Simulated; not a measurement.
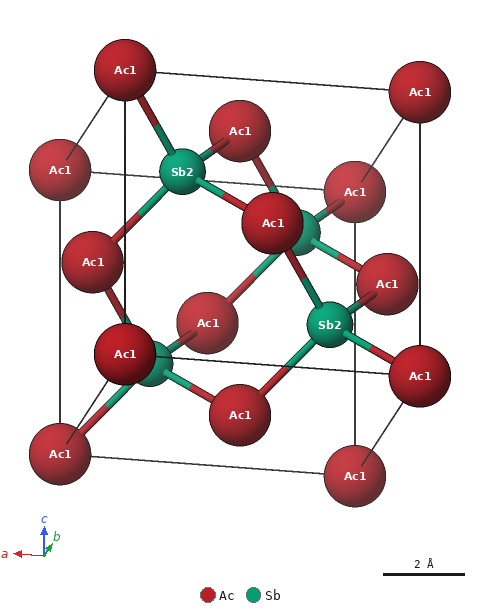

Reference structure: solid AcSb (built on the zincblende type). Style: ball-and-stick. Shown: the conventional cell (4 times the calculation's cell), from a free direction. Lengths and directions refer to the drawn axes.

Theory: DFT r2SCAN, scalar-relativistic, plane waves, PAW. Set-up: plane-wave cutoff 600 eV; k-point mesh 6 × 6 × 6; occupations gaussian; smearing width 0.05 eV; no spin polarisation.

Change: The cell is strained by +2.9 % along c and −0.1 % across it (volume +2.8 %), the atoms keeping their fractional coordinates. No relaxation follows.

What does the calculation give for the changed structure?

Answer. The energy rises by 5.0 meV per atom. The pressure goes from −0.1 to −0.9 GPa. The principal stresses (compression positive) are −1.0 GPa along c and −0.9 GPa across it. All forces vanish by symmetry. Some distances before and after: Ac–Sb 3.260 → 3.290 Å. The space group (tolerance 0.01 Å) goes from F-43m (No. 216) to I-4m2 (No. 119).

The changed structure in the same view:

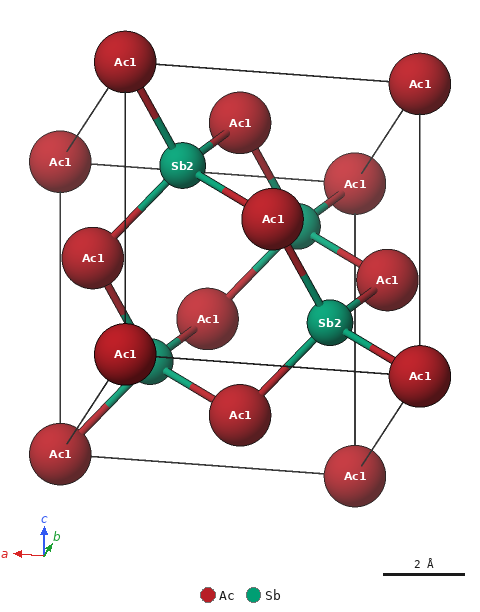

Time and hardware: of two timed runs behind this (r2SCAN single point; inputs of 2 atoms), the shorter took 7 s of wall time and the longer 14 s, on 2 threads of Arm Neoverse V1. The hosts were shared, so the times are rough. The program was a development build.
